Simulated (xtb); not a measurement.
## Frequency calculation of SiH2S2F2

The run: frequency calculation of SiH2S2F2, SMILES F[Si](F)(S)S. Method and program: GFN-FF, ALPB solvent octanol (xtb 6.7.1).

The geometry was optimised with GFN-FF/ALPB(octanol).

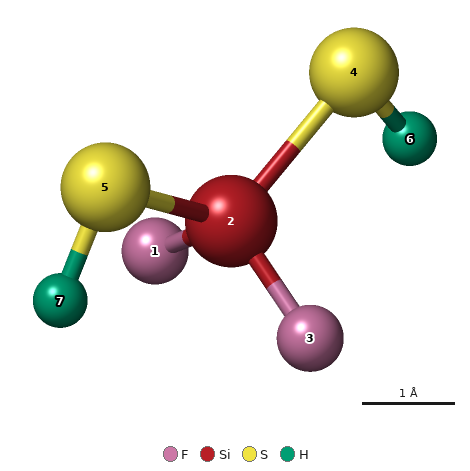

The input geometry (ball-and-stick view, seen at a tilt; atoms are numbered from 1 in the order of the input).

The input (coord)
```
$coord
      1.071342431834     -2.722452838703      1.111140064019  f
     -0.017272096779     -0.150384404998     -0.016742973464  si
     -2.069231209204     -0.850168886208     -2.107233601570  f
     -1.879086966544      1.900138515572      2.983839756262  s
      3.033974190348      1.869581644137     -1.828933635197  s
     -3.523488845671     -0.005026671492      3.321666095561  h
      3.383724701494     -0.041687358309     -3.463735705610  h
$end
```

File xcontrol
```
$thermo
   temp=50.0,100.0,200.0,300.0,400.0,500.0
$end
```

Launch command:
```bash
xtb coord --hess -I xcontrol --alpb octanol --gff > xtb.out
```

Output
```
* xtb version 6.7.1
   ID    Z sym.   atoms
    1    9 f      1, 3
    2   14 si     2
    3   16 s      4, 5
    4    1 h      6, 7

           -------------------------------------------------
          |                Calculation Setup                |
           -------------------------------------------------

          program call               : xtb coord --hess -I xcontrol --alpb octanol --gff
          coordinate file            : coord
          omp threads                :                     1

          ==================== Thresholds ====================
          CN  :   150.00000
          rep :   500.00000
          disp:  2500.00000
          HB1 :   250.00000
          HB2 :   450.00000

          Pauling EN used:
          Z : 1  EN :  2.20
          Z : 9  EN :  3.98
          Z :14  EN :  1.90
          Z :16  EN :  2.58
          electric field strengths (au): 0.000

           -------------------------------------------------
          |           Force Field Initialization            |
           -------------------------------------------------

          distances ...
          ----------------------------------------
          generating topology and atomic info file ...
          pair mat ...
          computing topology distances matrix with Floyd-Warshall algo ...
          making topology EEQ charges ...
          #fragments for EEQ constrain: 1
          ----------------------------------------
          generating topology and atomic info file ...
          pair mat ...
          computing topology distances matrix with Floyd-Warshall algo ...
          making topology EEQ charges ...
          #fragments for EEQ constrain: 1
          rings ...
          # BATM   14
          # H in HB   2

  atom   neighbors  erfCN metchar sp-hybrid imet pi  qest     coordinates
    1  f       1    0.98   0.00         0    0    0  -0.287    1.071342   -2.722453    1.111140
    2  si      4    3.48   0.01         3    0    0   0.484   -0.017272   -0.150384   -0.016743
    3  f       1    0.98   0.00         0    0    0  -0.287   -2.069231   -0.850169   -2.107234
    4  s       2    1.91   0.00         3    0    0  -0.072   -1.879087    1.900139    2.983840
    5  s       2    1.91   0.00         3    0    0  -0.072    3.033974    1.869582   -1.828934
    6  h       1    0.98   0.00         0    0    0   0.117   -3.523489   -0.005027    3.321666
    7  h       1    0.98   0.00         0    0    0   0.117    3.383725   -0.041687   -3.463736

          #atoms :   7
          #bonds :   6
          #angl  :   8
          #tors  :   6
          #nmol  :   1
          #optfrag :   1
           -------------------------------------------------
          |                   G F N - F F                   |
          |          A general generic force-field          |
          |                  Version 1.0.3                  |
           -------------------------------------------------
      * Solvation model:               ALPB
        Solvent                        octanol
        Parameter file                 internal GFN-FF/ALPB
        Dielectric constant                9.8629E+00
        Reference state                gsolv [1 M gas/solution]
        Free energy shift                  2.3397E-03 Eh       1.4682E+00 kcal/mol
        Temperature                        2.9815E+02 K
        Density                            8.3000E-01 kg/L
        Solvent mass                       1.3023E+02 g/mol
        Interaction kernel             P16
        Born radius scaling (c1)           1.5898E+00
        Born radii integrator          GBOBC
        Born offset                        0.0000E+00 a0       0.0000E+00 AA
        H-bond correction              true
        Ion screening                  false
        Surface tension                    1.0000E-05 Eh       1.5569E+01 dyn/cm
        Grid points                               230 per atom
          Number of HB bonds (bound hydrogen)     36
          Number of HB bonds (unbound hydrogen)   36
          Number of XB bonds                      0

 E+G (total)                   0 d,  0 h,  0 min,  0.000 sec
 distance/D3 list               ...        0 min,  0.000 sec (  0.531%)
 non bonded repulsion           ...        0 min,  0.000 sec (  4.593%)
 dCN                            ...        0 min,  0.000 sec (  1.771%)
 EEQ energy and q               ...        0 min,  0.000 sec (  4.303%)
 D3                             ...        0 min,  0.000 sec (  6.465%)
 EEQ gradient                   ...        0 min,  0.000 sec (  9.186%)
 bonds                          ...        0 min,  0.000 sec (  4.549%)
 bend and torsion               ...        0 min,  0.000 sec (  5.392%)
 bonded ATM                     ...        0 min,  0.000 sec (  2.684%)
 HB/XB (incl list setup)        ...        0 min,  0.000 sec ( 14.389%)
 GBSA                           ...        0 min,  0.000 sec ( 49.801%)

         :::::::::::::::::::::::::::::::::::::::::::::::::::::
         ::                     SUMMARY                     ::
         :::::::::::::::::::::::::::::::::::::::::::::::::::::
         :: total energy              -0.606527632319 Eh    ::
         :: total w/o Gsolv           -0.601253664170 Eh    ::
         :: total w/o Gsasa/hb        -0.603892300604 Eh    ::
         :: gradient norm              0.000025462373 Eh/a0 ::
         ::.................................................::
         :: bond energy               -0.578050195379 Eh    ::
         :: angle energy               0.006997969698 Eh    ::
         :: torsion energy             0.000001937799 Eh    ::
         :: repulsion energy           0.039663078667 Eh    ::
         :: electrostat energy        -0.066023692165 Eh    ::
         :: dispersion energy         -0.003756771924 Eh    ::
         :: HB energy                 -0.000000004309 Eh    ::
         :: XB energy                  0.000000000000 Eh    ::
         :: bonded atm energy         -0.000085986557 Eh    ::
         :: external energy            0.000000000000 Eh    ::
         :: -> Gsolv                  -0.005273968149 Eh    ::
         ::    -> Gborn               -0.002638636434 Eh    ::
         ::    -> Gsasa               -0.002943154142 Eh    ::
         ::    -> Ghb                 -0.002031846949 Eh    ::
         ::    -> Gshift               0.002339669376 Eh    ::
         :: add. restraining           0.000000000000 Eh    ::
         :: total charge              -0.000000000000 e     ::
         :::::::::::::::::::::::::::::::::::::::::::::::::::::

           -------------------------------------------------
          |                Numerical Hessian                |
           -------------------------------------------------
step length          :   0.00500
SCC accuracy         :   0.30000
Hessian scale factor :   1.00000
frozen atoms in %    :   0.00000    0
RMS gradient         :   0.00003
estimated CPU  time      0.00 min

writing file <hessian>.

 projected vibrational frequencies (cm⁻¹)
eigval :       -0.00    -0.00    -0.00     0.00     0.00     0.00
eigval :       59.72    64.88   102.28   157.82   169.62   172.73
eigval :      239.85   364.73   439.37   453.17   526.51   814.83
eigval :      909.83  2330.36  2336.36
           -------------------------------------------------
          |                Property Printout                |
           -------------------------------------------------

molecular dipole:
                 x           y           z       tot (Debye)
 q only:        0.196       0.752       0.196       2.038
           -------------------------------------------------
          |               Frequency Printout                |
           -------------------------------------------------
 projected vibrational frequencies (cm⁻¹)
eigval :       -0.00    -0.00    -0.00     0.00     0.00     0.00
eigval :       59.72    64.88   102.28   157.82   169.62   172.73
eigval :      239.85   364.73   439.37   453.17   526.51   814.83
Molecule has the following symmetry elements: (sigma)
It seems to be the Cs point group
eigval :      909.83  2330.36  2336.36
 reduced masses (amu)
   1: 26.49   2: 28.33   3: 23.05   4: 29.36   5: 25.27   6: 27.60   7:  2.40   8:  2.17
   9: 28.98  10: 23.77  11: 21.89  12: 23.46  13: 22.10  14: 19.71  15:  3.23  16:  9.72
  17: 29.06  18: 22.76  19: 23.44  20:  1.96  21:  1.96
 IR intensities (km·mol⁻¹)
   1:  0.40   2:  0.14   3:  0.52   4:  0.10   5:  0.34   6:  0.04   7:  0.13   8: 36.00
   9:  0.43  10:  7.76  11:  0.04  12: 11.42  13:  6.14  14:  1.16  15: 56.44  16:  1.02
  17:  1.06  18:  0.00  19:  0.08  20:177.08  21:  4.60
 Raman intensities (Ä⁴*amu⁻¹)
   1:  0.00   2:  0.00   3:  0.00   4:  0.00   5:  0.00   6:  0.00   7:  0.00   8:  0.00
   9:  0.00  10:  0.00  11:  0.00  12:  0.00  13:  0.00  14:  0.00  15:  0.00  16:  0.00
  17:  0.00  18:  0.00  19:  0.00  20:  0.00  21:  0.00
 output can be read by thermo (or use thermo option).
 writing <g98.out> molden fake output.
 recommended (thermochemical) frequency scaling factor: 1.0
           -------------------------------------------------
          |             Thermodynamic Functions             |
           -------------------------------------------------

cs  symmetry found (for desy threshold:  0.10E+00) used in thermo

          ...................................................
          :                      SETUP                      :
          :.................................................:
          :  # frequencies                          15      :
          :  # imaginary freq.                       0      :
          :  linear?                             false      :
          :  only rotor calc.                    false      :
          :  symmetry                               cs      :
          :  rotational number                       1      :
          :  scaling factor                  1.0300000      :
          :  rotor cutoff                   50.0000000 cm⁻¹ :
          :  imag. cutoff                  -20.0000000 cm⁻¹ :
          :.................................................:

    mode    ω/cm⁻¹     T·S(HO)/kcal·mol⁻¹    T·S(FR)/kcal·mol⁻¹   T·S(vib)
   ------------------------------------------------------------------------
       1     61.51    -2.71540 ( 69.61%)    -1.92524 ( 30.39%)    -2.47528
       2     66.83    -2.63325 ( 76.14%)    -1.88409 ( 23.86%)    -2.45452
       3    105.35    -2.18330 ( 95.17%)    -1.65815 (  4.83%)    -2.15794
       4    162.56    -1.75752 ( 99.11%)    -1.44276 (  0.89%)    -1.75473
       5    174.71    -1.68731 ( 99.33%)    -1.40698 (  0.67%)    -1.68544
       6    177.91    -1.66963 ( 99.38%)    -1.39795 (  0.62%)    -1.66794
       7    247.05    -1.35331 ( 99.83%)    -1.23490 (  0.17%)    -1.35311
   ------------------------------------------------------------------------

   temp. (K)  partition function   enthalpy   heat capacity  entropy
                                   cal/mol     cal/K/mol   cal/K/mol   J/K/mol
  50.00  VIB   1.52                   95.409      4.872      3.042
         ROT  0.214E+05              149.044      2.981     22.794
         INT  0.324E+05              244.453      7.853     25.836
         TR   0.101E+27              248.407      4.968     31.666
         TOT                         492.8606    12.8212    57.5018   240.5876

   temp. (K)  partition function   enthalpy   heat capacity  entropy
                                   cal/mol     cal/K/mol   cal/K/mol   J/K/mol
 100.00  VIB   4.78                  492.731      9.829      8.064
         ROT  0.605E+05              298.089      2.981     24.861
         INT  0.289E+06              790.820     12.810     32.924
         TR   0.286E+27              496.815      4.968     35.108
         TOT                        1287.6352    17.7782    68.0320   284.6459

   temp. (K)  partition function   enthalpy   heat capacity  entropy
                                   cal/mol     cal/K/mol   cal/K/mol   J/K/mol
 200.00  VIB   55.1                 1857.035     15.764     16.899
         ROT  0.171E+06              596.178      2.981     26.927
         INT  0.943E+07             2453.213     18.745     43.826
         TR   0.808E+27              993.630      4.968     38.550
         TOT                        3446.8432    23.7134    82.3758   344.6602

   temp. (K)  partition function   enthalpy   heat capacity  entropy
                                   cal/mol     cal/K/mol   cal/K/mol   J/K/mol
 300.00  VIB   495.                 3676.376     19.140     23.990
         ROT  0.314E+06              894.267      2.981     28.135
         INT  0.156E+09             4570.643     22.120     52.126
         TR   0.148E+28             1490.445      4.968     40.563
         TOT                        6061.0877    27.0886    92.6889   387.8102

   temp. (K)  partition function   enthalpy   heat capacity  entropy
                                   cal/mol     cal/K/mol   cal/K/mol   J/K/mol
 400.00  VIB  0.341E+04             5759.768     21.169     29.797
         ROT  0.484E+06             1192.356      2.981     28.993
         INT  0.165E+10             6952.124     24.150     58.790
         TR   0.229E+28             1987.260      4.968     41.992
         TOT                        8939.3838    29.1181   100.7817   421.6707

   temp. (K)  partition function   enthalpy   heat capacity  entropy
                                   cal/mol     cal/K/mol   cal/K/mol   J/K/mol
 500.00  VIB  0.188E+05             8008.166     22.511     34.674
         ROT  0.676E+06             1490.445      2.981     29.658
         INT  0.127E+11             9498.611     25.492     64.332
         TR   0.319E+28             2484.075      4.968     43.100
         TOT                       11982.6863    30.4598   107.4316   449.4938

       T/K    H(0)-H(T)+PV         H(T)/Eh          T*S/Eh         G(T)/Eh
   ------------------------------------------------------------------------
     50.00    0.785423E-03    0.222374E-01    0.458175E-02    0.176557E-01
    100.00    0.205198E-02    0.235040E-01    0.108416E-01    0.126624E-01
    200.00    0.549289E-02    0.269449E-01    0.262548E-01    0.690073E-03
    300.00    0.965896E-02    0.311110E-01    0.443127E-01   -0.132018E-01
    400.00    0.142458E-01    0.356978E-01    0.642424E-01   -0.285445E-01
    500.00    0.190956E-01    0.405476E-01    0.856016E-01   -0.450539E-01 (used)
   ------------------------------------------------------------------------

         :::::::::::::::::::::::::::::::::::::::::::::::::::::
         ::                  THERMODYNAMIC                  ::
         :::::::::::::::::::::::::::::::::::::::::::::::::::::
         :: total free energy          -0.651581579125 Eh   ::
         ::.................................................::
         :: total energy               -0.606527632264 Eh   ::
         :: zero point energy           0.021452009230 Eh   ::
         :: G(RRHO) w/o ZPVE           -0.066505956091 Eh   ::
         :: G(RRHO) contrib.           -0.045053946861 Eh   ::
         :::::::::::::::::::::::::::::::::::::::::::::::::::::

           -------------------------------------------------
          | TOTAL ENERGY               -0.606527632264 Eh   |
          | TOTAL ENTHALPY             -0.565979996906 Eh   |
          | TOTAL FREE ENERGY          -0.651581579125 Eh   |
          | GRADIENT NORM               0.000025463214 Eh/α |
           -------------------------------------------------
########################################################################
[WARNING] Runtime exception occurred
-1- gfnff_setup: Could not read topology file.
########################################################################

------------------------------------------------------------------------
------------------------------------------------------------------------
 total:
 *  cpu-time:     0 d,  0 h,  0 min,  0.005 sec
 * ratio c/w:     1.000 speedup
 SCF:
 *  cpu-time:     0 d,  0 h,  0 min,  0.000 sec
 * ratio c/w:     0.998 speedup
 analytical hessian:
 *  cpu-time:     0 d,  0 h,  0 min,  0.002 sec
 * ratio c/w:     1.000 speedup
```

File vibspectrum
```
$vibrational spectrum
#  mode     symmetry     wave number   IR intensity    selection rules
#                         cm**(-1)      (km*mol⁻¹)        IR
     1                      -0.00         0.00000          -
     2                      -0.00         0.00000          -
     3                      -0.00         0.00000          -
     4                       0.00         0.00000          -
     5                       0.00         0.00000          -
     6                       0.00         0.00000          -
     7        a             59.72         0.12736         YES
     8        a             64.88        35.99905         YES
     9        a            102.28         0.43157         YES
    10        a            157.82         7.75968         YES
    11        a            169.62         0.03987         YES
    12        a            172.73        11.42205         YES
    13        a            239.85         6.14499         YES
    14        a            364.73         1.15726         YES
    15        a            439.37        56.44330         YES
    16        a            453.17         1.02367         YES
    17        a            526.51         1.05734         YES
    18        a            814.83         0.00041         NO
    19        a            909.83         0.08470         YES
    20        a           2330.36       177.08344         YES
    21        a           2336.36         4.59845         YES
$end
```

Standard error
```
normal termination of xtb
```

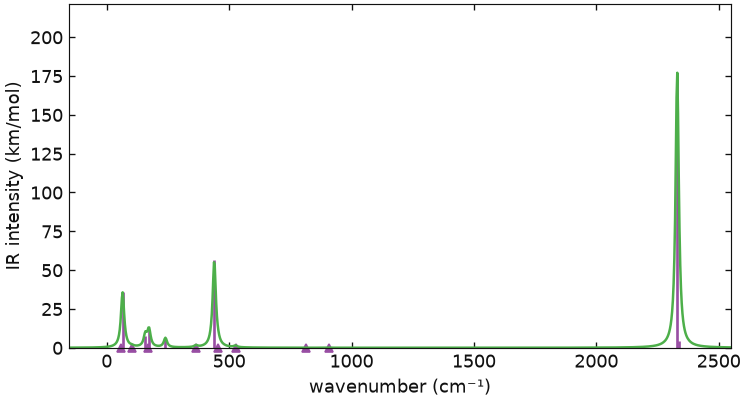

Harmonic infrared spectrum, unscaled: sticks (degenerate modes added up, dark ones marked on the axis) with a Lorentzian envelope of 16 cm⁻¹ full width, scaled to the tallest stick. 15 modes from 60 to 2336 cm⁻¹, none imaginary. The strongest line is at 2330 cm⁻¹ (177 km/mol). All modes, in cm⁻¹ (km/mol): 60 (0.1), 65 (36), 102 (0.4), 158 (7.8), 170 (0.0), 173 (11.4), 240 (6.1), 365 (1.2), 439 (56), 453 (1.0), 527 (1.1), 815 (0.0), 910 (0.1), 2330 (177), 2336 (4.6).

Summary

```csv
quantity,value
outcome,converged
total energy,−0.606528 hartree
dispersion energy,−0.003757 hartree
solvation energy,−0.005274 hartree
zero-point energy,0.021452 hartree
dipole moment,2.04 D
"wavenumbers, lowest and highest",60 and 2336 cm⁻¹
hardware,"1 thread of Intel Xeon (Granite Rapids), 64 GiB of memory available, shared host"
peak memory,0.075 GiB
```
